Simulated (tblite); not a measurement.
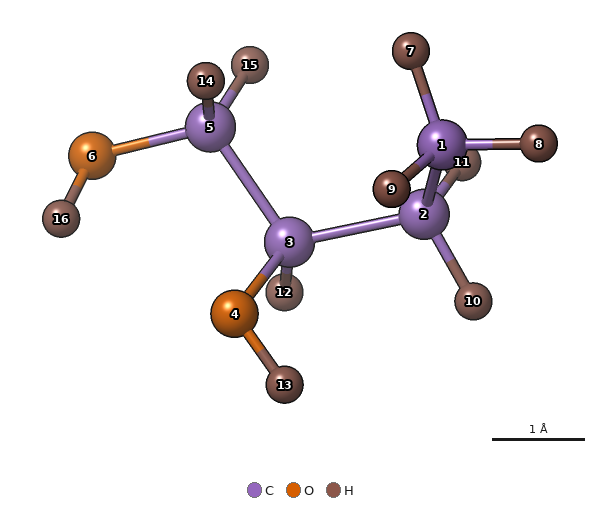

*The structure as given in the input (ball-and-stick view, seen at a tilt; atoms are numbered from 1 in the order of the input).*

Bond lengths as drawn: C–C 1.53 Å, C–H 1.09 to 1.10 Å, C–O 1.40 to 1.42 Å and H–O 0.96 to 0.97 Å.

**Run report: C₄H₁₀O₂, molecular dynamics (part 1 of 2)**

The run: molecular dynamics of C₄H₁₀O₂ (1,2-butanediol). Method and program: GFN2-xTB Langevin dynamics, gas phase (tblite 0.8.0).

**The input**
```
{"job": {"dt": 1.5, "steps": 5000, "equilibration": 400, "friction": 0.005, "h_mass": 4.0, "temperature": 900, "xc": "GFN2-xTB", "basis": "xTB", "kind": "md"}, "charge": 0, "multiplicity": 1}
C     -1.722208     0.588985     0.326661
C     -1.001844    -0.696710    -0.065911
C      0.476731    -0.479688    -0.409932
O      0.644302     0.425497    -1.488854
C      1.291703     0.095325     0.754638
O      2.663104     0.109258     0.457773
H     -1.395692     0.933478     1.303754
H     -2.795830     0.420788     0.364749
H     -1.519019     1.370895    -0.401638
H     -1.492422    -1.129165    -0.943698
H     -1.067652    -1.426652     0.742048
H      0.920076    -1.453008    -0.682186
H      0.097726     0.133306    -2.225426
H      0.938977     1.111891     0.970474
H      1.170721    -0.528176     1.642230
H      2.760930     0.559752    -0.390326
```

The first line tells a small driver script what to run in tblite; the rest is the geometry in Å.

Command:
```bash
OMP_NUM_THREADS=1 python <driver script> task.json out
```

**Output**
```
t/fs     T/K   E - E0/eV
     0.0   1147.5     0.0000
   337.5    689.3     1.1558
   675.0    629.0     1.9186
  1012.5    581.4     1.7927
  1350.0    758.4     1.0854
  1687.5    836.1     1.5813
  2025.0    999.0     1.7941
  2362.5    782.9     1.4801
  2700.0    926.4     2.1524
  3037.5   1212.8     1.8154
  3375.0    902.1     1.3950
  3712.5    570.8     1.7016
  4050.0    880.4     1.8937
  4387.5    949.5     1.6085
  4725.0    879.0     1.2414
  5062.5    643.3     1.2439
  5400.0    573.1     2.2579
  5737.5    847.7     1.5549
  6075.0    684.9     2.0520
  6412.5   1270.3     1.0795
  6750.0   1418.7     1.5062
  7087.5    845.2     2.2677
  7425.0   1039.6     2.6349
  7762.5    768.2     1.2830
  8100.0    901.3     2.0794
```

**Trajectory as extended XYZ (Å, eV, eV/Å), 25 frames, from step=0 to step=5400**
```
16
Properties=species:S:1:pos:R:3:forces:R:3 step=0 time_fs=0.0 energy=-592.77494 temperature=1147.5
C    -1.7222    0.5890    0.3267    0.0010   0.0000   0.0010
C    -1.0018   -0.6967   -0.0659   -0.0020   0.0010   0.0000
C     0.4767   -0.4797   -0.4099   -0.0020   0.0010   0.0010
O     0.6443    0.4255   -1.4889   -0.0010   0.0010  -0.0010
C     1.2917    0.0953    0.7546   -0.0010   0.0000   0.0010
O     2.6631    0.1093    0.4578   -0.0010  -0.0010  -0.0010
H    -1.3957    0.9335    1.3038    0.0010   0.0000   0.0000
H    -2.7958    0.4208    0.3647    0.0020  -0.0010   0.0000
H    -1.5190    1.3709   -0.4016    0.0000  -0.0010   0.0000
H    -1.4924   -1.1292   -0.9437   -0.0020  -0.0020   0.0020
H    -1.0677   -1.4267    0.7420    0.0010   0.0000  -0.0010
H     0.9201   -1.4530   -0.6822    0.0020   0.0030   0.0000
H     0.0977    0.1333   -2.2254    0.0020   0.0010  -0.0010
H     0.9390    1.1119    0.9705    0.0000   0.0010  -0.0020
H     1.1707   -0.5282    1.6422   -0.0020  -0.0010   0.0020
H     2.7609    0.5598   -0.3903    0.0020  -0.0010   0.0000
16
Properties=species:S:1:pos:R:3:forces:R:3 step=225 time_fs=337.5 energy=-591.61916 temperature=689.3
C    -1.8937    0.3726    0.0015   -0.9280   0.9400  -0.7390
C    -1.2122   -0.8484    0.6054   -1.5150  -0.7650  -1.5560
C     0.2925   -0.8442    0.5333    0.8770  -0.1570   1.2510
O     0.9635   -0.1604   -0.4971   -1.7390   1.7540  -0.9970
C     0.8496   -0.2564    1.8208   -0.8580   1.7270   1.8250
O     2.2351   -0.2021    1.7817   -0.2600   0.6220  -2.7820
H    -2.1902    1.1682    0.7002    0.2620  -0.4800   0.2360
H    -2.8561    0.1325   -0.5496    1.3270   0.0710   0.4630
H    -1.1861    0.8684   -0.6696   -0.5570  -0.0040  -0.4310
H    -1.5654   -1.7257   -0.0230    0.2080   0.6780   1.0240
H    -1.5868   -0.8777    1.6230    0.3360  -0.7320   0.1050
H     0.7699   -1.7939    0.5116   -0.2080  -1.5340  -0.4580
H     0.3834    0.6516   -0.7701    1.4910  -1.5910   0.5800
H     0.3633    0.7362    1.7999    0.5420   0.9450   0.0300
H     0.5364   -0.5460    2.8459    0.1390  -1.1170  -0.8050
H     2.2841   -0.0227    0.7442    0.8830  -0.3560   2.2550
16
Properties=species:S:1:pos:R:3:forces:R:3 step=450 time_fs=675.0 energy=-590.85639 temperature=629.0
C    -2.1004    1.2915    1.4964   -1.3210  -3.0310  -0.5890
C    -1.8290   -0.1169    2.2461    1.3260   2.0250  -2.1100
C    -0.2956   -0.4304    2.0481   -1.8500   1.7830  -2.8880
O     0.0736   -0.0216    0.6829    1.6540  -0.3710  -0.2900
C     0.6414    0.2099    2.9576    2.3290  -3.9240   3.5140
O     1.9468   -0.1529    2.5080   -0.4560  -2.3050  -1.3100
H    -1.6734    2.0589    2.0517    1.5320   1.1830   0.1000
H    -3.1584    1.5054    1.6013   -0.4700  -0.2460  -0.1690
H    -1.9087    1.1426    0.3779    0.2430   0.6410   1.9180
H    -2.5362   -0.8091    1.8221    0.3430  -0.5870  -0.2990
H    -2.0218   -0.0368    3.2793   -0.1450   0.2310   1.1640
H    -0.0261   -1.4390    2.0772   -0.3310  -2.2240   0.2470
H     1.1138   -0.1036    0.4682   -2.8750   0.2360   1.1790
H     0.7136    1.1581    3.2947   -0.3380   3.3640  -0.1310
H     0.5968   -0.3483    4.0384   -0.5380   0.6330  -1.5990
H     1.8043   -1.1230    2.0868    0.8970   2.5900   1.2600
16
Properties=species:S:1:pos:R:3:forces:R:3 step=675 time_fs=1012.5 energy=-590.98229 temperature=581.4
C    -1.2102    1.5493    3.2534    0.5020  -3.3180   0.4350
C    -0.8727    0.0950    3.8635   -0.0110   0.8910  -0.5840
C     0.3640   -0.4971    3.2614    3.2290   1.9490  -1.3470
O     0.1903   -0.6971    1.8577   -0.4620  -1.1030   0.4630
C     1.5055    0.6725    3.1388   -0.3080  -1.7440  -2.8240
O     2.8409    0.2281    3.2683   -0.9190   0.9530  -0.8280
H    -0.6988    2.3561    3.7669   -0.6330  -0.0490  -0.0540
H    -2.3115    1.4551    3.2803    0.7760   1.2840  -0.3180
H    -0.7319    1.3231    2.2812   -1.0010   1.2050   0.1070
H    -1.5101   -0.5435    3.2884   -1.8040  -0.4550   0.8120
H    -0.8888   -0.0236    4.9472   -0.3190   0.1540  -0.2470
H     0.7507   -1.3678    3.8589   -0.2870   0.3710  -0.8110
H    -0.5775   -1.2614    1.6528    0.2400   0.0120   0.1880
H     1.3894    1.1356    2.0187    0.3860  -0.9360   2.6620
H     1.1921    1.3198    3.8849    0.1560   1.7450   1.2830
H     2.7863   -0.3867    3.9703    0.4540  -0.9590   1.0640
16
Properties=species:S:1:pos:R:3:forces:R:3 step=900 time_fs=1350.0 energy=-591.68959 temperature=758.4
C    -1.0405    1.1503    3.1907   -1.4250   1.6920   0.0560
C    -1.1251   -0.0059    4.1283   -1.9830   2.4660   2.6490
C    -0.1656   -1.0200    3.7871    1.0400  -2.5540  -0.2260
O    -0.6978   -2.0611    2.9266   -1.0670   1.0570  -0.6470
C     1.1600   -0.6394    3.1270    1.3190   2.3880   0.7520
O     1.9934   -1.7061    3.2537    1.1950  -2.3260  -1.1050
H    -0.1928    1.8279    3.3496    0.0060  -0.6710  -0.0830
H    -1.9250    1.8071    3.3060    0.2330  -0.3140  -0.1740
H    -1.0534    0.7248    2.2333    0.1030   0.1130  -1.6950
H    -2.1742   -0.4557    4.2707    1.3150   0.6740  -0.4750
H    -0.8796    0.5087    5.1110   -0.2080  -1.1650  -0.4360
H     0.0510   -1.5421    4.7262    0.4280  -0.4160  -0.1170
H    -1.3607   -1.6532    2.2867    1.1430  -0.5610   1.0530
H     0.9934   -0.2599    2.0701    0.2730  -0.5190   0.8500
H     1.8908    0.1510    3.6937   -2.2660  -0.9570  -0.9760
H     1.7055   -2.5212    2.7546   -0.1070   1.0920   0.5730
16
Properties=species:S:1:pos:R:3:forces:R:3 step=1125 time_fs=1687.5 energy=-591.19368 temperature=836.1
C    -1.3843   -0.0735    4.9689   -3.1990   1.2480   1.3070
C    -1.6152   -0.7975    3.6674    0.5360  -0.1310  -2.4580
C    -0.1366   -1.4224    3.3499   -2.7240   1.3640  -1.7080
O    -0.1917   -2.6720    2.7064   -0.3260  -0.0300  -0.2160
C     0.7282   -0.4929    2.4778    0.1440  -6.0770  -2.5260
O     2.0359   -1.0513    2.5311   -0.1170  -2.0380  -0.0490
H    -0.4095   -0.3216    5.2414    1.3810   0.8060   0.8260
H    -2.0110   -0.5412    5.8170    0.4850   0.9350  -1.2310
H    -1.6123    1.0876    4.9380    0.5910  -2.4330   0.0660
H    -2.0653   -0.1253    2.8136    1.3690  -0.8180   1.3540
H    -2.3279   -1.6419    3.6190    0.3740   0.2470   0.8150
H     0.2837   -1.5378    4.3186    0.8170  -0.6870   0.3520
H    -0.6759   -2.5592    1.8639    0.3420  -0.0950   0.4960
H     0.3996   -0.5225    1.3655   -0.0750  -0.4100   1.1240
H     0.7772    0.4570    2.6464    0.3250   5.4760   1.8990
H     1.9419   -2.0988    2.5295    0.0770   2.6420  -0.0510
16
Properties=species:S:1:pos:R:3:forces:R:3 step=1350 time_fs=2025.0 energy=-590.98084 temperature=999.0
C    -1.1797    1.0940    3.3768    0.0020   3.0260  -1.0390
C    -1.2977    0.0185    2.2943   -3.5710   0.8340  -0.2860
C    -0.1378   -0.9350    2.1235    0.2880   0.7580   1.9240
O    -0.5007   -2.1938    1.5880   -1.1050   0.6140  -1.5780
C     1.1128   -0.0908    1.4999   -3.7120  -2.1370  -1.5090
O     2.3514   -0.4841    1.9655    0.4620   0.8890   0.5250
H    -1.1172    0.8311    4.4117    0.8690  -0.8820   0.1640
H    -2.0921    1.6976    3.4148   -0.7370  -0.4120  -0.4130
H    -0.5143    1.9709    3.1349    0.4150  -1.3000   0.3200
H    -1.8197    0.4566    1.3026    1.8210  -0.5660   1.5610
H    -2.2239   -0.4468    2.7353    0.8440  -0.9060  -0.5790
H     0.1093   -1.1510    3.1847    0.3920  -0.2320  -0.3130
H    -1.2997   -2.1221    0.9484    1.7720   0.1260   1.2890
H     0.8980   -0.4641    0.4769    0.9150   0.7280  -0.3980
H     0.6542    0.9488    1.5493    1.9970  -0.8530   0.3170
H     2.7795   -1.1894    1.4543   -0.6540   0.3130   0.0150
16
Properties=species:S:1:pos:R:3:forces:R:3 step=1575 time_fs=2362.5 energy=-591.29481 temperature=782.9
C    -1.1449    0.0012    3.0172   -2.3030  -1.5070   4.0350
C    -1.1340   -0.8134    1.7596    0.3560   1.4680  -1.0590
C    -0.0116   -1.8724    1.8555   -1.1410  -0.2220  -2.0850
O    -0.2498   -2.8874    0.8598    0.7340  -0.9140   1.5960
C     1.4351   -1.4955    1.6424   -0.6930   0.2390  -4.9870
O     2.2946   -2.5678    1.4580    0.7470  -0.0730   1.4440
H    -1.3211   -0.8938    3.8649    1.0770   2.2340  -1.3590
H    -2.1200    0.6045    3.3292    2.0980  -0.6580  -1.4680
H    -0.2044    0.5697    3.1911   -1.0290  -0.5450   0.0190
H    -0.8018   -0.1082    0.9815   -0.2680  -0.1940  -0.4030
H    -2.1846   -1.1435    1.4794    1.4900  -0.2680   0.4840
H     0.0041   -2.2910    2.7913   -0.6100  -1.6360   2.3600
H    -0.7641   -2.5332    0.1725   -0.8660   0.7350  -1.2110
H     1.4281   -1.0302    0.5723   -0.0070   0.4250   1.1810
H     1.8682   -0.8539    2.2948    1.0200   1.8660   2.1050
H     1.8433   -3.1830    0.9070   -0.6040  -0.9480  -0.6530
16
Properties=species:S:1:pos:R:3:forces:R:3 step=1800 time_fs=2700.0 energy=-590.62252 temperature=926.4
C    -1.4372    0.8079    4.0788    0.6030  -4.3760   0.5280
C    -0.9605    0.2926    2.6827    0.6640  -0.2790  -1.6540
C    -0.5560   -1.2299    2.6486    0.1550   0.4700   2.6550
O    -0.8304   -2.0622    1.6029   -0.7760  -0.3320  -1.0580
C     0.9569   -1.3525    3.0916   -0.9970   4.6050   2.1610
O     1.2293   -2.3669    3.9996   -0.2690  -0.5490  -1.4800
H    -2.4853    0.5755    4.2693    0.2100  -0.2140   0.1260
H    -1.3253    1.8045    3.9957    0.3740   3.2440   0.3890
H    -0.7457    0.3347    4.9891   -1.7100   1.2130  -2.3870
H     0.0744    0.8256    2.6401   -2.0490  -0.2140  -1.2980
H    -1.7670    0.3981    1.7167    2.1450   0.4690   2.6640
H    -1.2126   -1.5758    3.5028    0.8310  -0.5680  -0.5840
H    -0.5753   -1.6794    0.7603    0.1700   0.1960  -0.1600
H     1.7171   -1.0680    2.3412   -0.3590  -1.1580  -0.2490
H     0.9689   -0.3232    3.7220    0.6730  -2.0810  -0.3860
H     0.8581   -3.1048    3.4873    0.3350  -0.4260   0.7300
16
Properties=species:S:1:pos:R:3:forces:R:3 step=2025 time_fs=3037.5 energy=-590.95959 temperature=1212.8
C    -0.0993    2.1485    3.8872   -1.8150  -3.1620   2.2070
C     0.7534    1.3520    2.8975   -1.3400   1.6550  -0.6620
C     0.6859   -0.1744    2.8979    0.1220   2.0490   2.2650
O     1.8784   -0.5407    2.2690   -1.1440  -1.7880  -1.1360
C     0.6333   -0.7677    4.3582    2.4590  -1.4700   0.2040
O     0.7771   -2.1574    4.0506    0.6130   0.5970  -1.2570
H    -1.0888    1.5208    3.7561    1.2250   1.5880   0.5710
H    -0.3434    3.1858    3.8815    0.3360   0.5050  -1.2480
H     0.1546    2.0148    4.9780    0.2090  -0.3220  -0.9640
H     1.7653    1.6196    2.7135    1.1520   0.5480   0.9030
H     0.3141    1.7046    1.9855   -0.4380  -0.0840  -1.1850
H    -0.1376   -0.5846    2.3258   -0.2050  -0.0380   0.0250
H     2.5448   -0.2504    2.8430    1.7370   0.5290   0.9880
H     1.4605   -0.6072    5.1681    0.0580   0.7230  -1.9190
H    -0.1367   -0.6061    5.0416   -2.3730   0.2630  -0.0670
H     1.3048   -1.9885    3.1957   -0.5950  -1.5920   1.2740
16
Properties=species:S:1:pos:R:3:forces:R:3 step=2250 time_fs=3375.0 energy=-591.37990 temperature=902.1
C     0.0800    2.9226    3.5144    1.1470   2.2020   1.8930
C     1.1042    2.1376    2.8076   -0.4800  -2.1620  -1.6710
C     0.8213    0.6457    3.1337    0.4120  -0.0560  -1.5820
O     1.1868   -0.0946    2.0236   -1.0970   0.8450  -2.4420
C     1.4242   -0.0482    4.3120    2.7840   1.8010   0.5920
O     2.5802   -0.9114    3.9657   -0.4330   1.4300   1.0330
H    -0.9635    2.6918    3.3798    0.0230  -0.2360  -0.3520
H     0.2812    4.0023    3.2124   -0.5950  -1.0410   0.9630
H     0.3735    2.6935    4.5946   -0.9580   1.1280  -0.8780
H     2.1119    2.3625    3.1039    0.3450   0.4120  -0.0660
H     0.9674    2.2069    1.6940    0.4270   0.0040   0.8740
H    -0.2471    0.5453    3.3189   -0.6550   0.1820  -0.3490
H     1.6641   -0.8725    2.2260    0.7890  -1.1300   0.7440
H     1.4541    0.8005    5.0549    1.1110  -1.3070   0.0850
H     0.6855   -0.6931    4.5671   -1.8330  -2.3050   1.4390
H     3.4237   -0.6992    4.4196   -0.9890   0.2320  -0.2860
16
Properties=species:S:1:pos:R:3:forces:R:3 step=2475 time_fs=3712.5 energy=-591.07339 temperature=570.8
C     0.8018    3.5464    3.6434   -1.9750   2.0120  -2.8450
C     1.1003    2.1904    2.9108    3.2790   1.4360   4.1450
C     0.5056    0.9103    3.5775   -1.8990   2.0510  -1.0300
O     1.0167   -0.2404    3.1208    2.3200  -3.2100  -1.0840
C     0.5370    0.9015    5.0801   -0.9130  -1.0240   0.9990
O     1.8035    1.1273    5.6352    0.7060  -0.5960  -0.8760
H    -0.3567    3.7505    3.6177    2.0230  -0.5830   0.7400
H     1.1399    4.3847    2.9062   -0.3620  -1.3110   0.6570
H     1.3027    3.9291    4.5251   -0.3290  -1.2350   0.4100
H     2.2560    2.2940    2.8009   -1.1860  -1.2100   0.8620
H     0.8863    2.3005    1.9411   -1.8060   0.0730  -3.4530
H    -0.5777    0.8055    3.1373    1.1190   0.7800   1.1510
H     1.6705   -0.7252    3.7044   -0.7560   1.0440  -0.4970
H    -0.0819    1.6985    5.5383   -0.0890  -0.8160  -0.2000
H     0.1641   -0.2302    5.2917    0.4170   2.1910   0.3520
H     2.4796    0.7525    5.0160   -0.5480   0.3950   0.6700
16
Properties=species:S:1:pos:R:3:forces:R:3 step=2700 time_fs=4050.0 energy=-590.88121 temperature=880.4
C    -0.8795    2.5705    1.4281    2.0420  -0.0100  -4.4700
C     0.4897    2.6503    2.1315   -1.5040  -0.4640   0.2990
C     0.3873    1.8253    3.4937    0.6540  -0.0080  -1.0280
O     0.6440    0.4295    3.2921   -2.5040   1.1540   2.2210
C     1.2517    2.5040    4.6622   -2.4520   0.0350   0.3930
O     2.5375    2.0752    4.9659   -0.2500   0.5180  -0.6930
H    -1.1401    1.5780    0.9410    0.2580   0.9920   1.2610
H    -0.7085    3.2288    0.4620   -0.3890  -0.9630   1.3130
H    -1.6729    3.0713    1.8680   -1.2840   0.1620   1.3000
H     0.5253    3.5782    2.5766   -0.3600   2.7790   0.9050
H     1.2589    2.8635    1.3480    0.1150  -2.0840   0.9090
H    -0.7067    1.9998    3.8597    1.6530  -0.6980  -0.8270
H     1.3659    0.3661    2.7376    2.1870  -0.1900  -1.5860
H     1.1551    3.5999    4.5452    0.7570  -0.3460  -0.3330
H     0.5515    2.3398    5.5245    0.7150  -0.1200   0.0160
H     2.3923    1.3214    5.5192    0.3630  -0.7570   0.3200
```

The tblite run behind this (16 atoms in its input) took 19 s of wall time on one thread of Arm Neoverse V2, with a peak memory of 0.48 GiB. The host was shared with other jobs, which can slow a run.
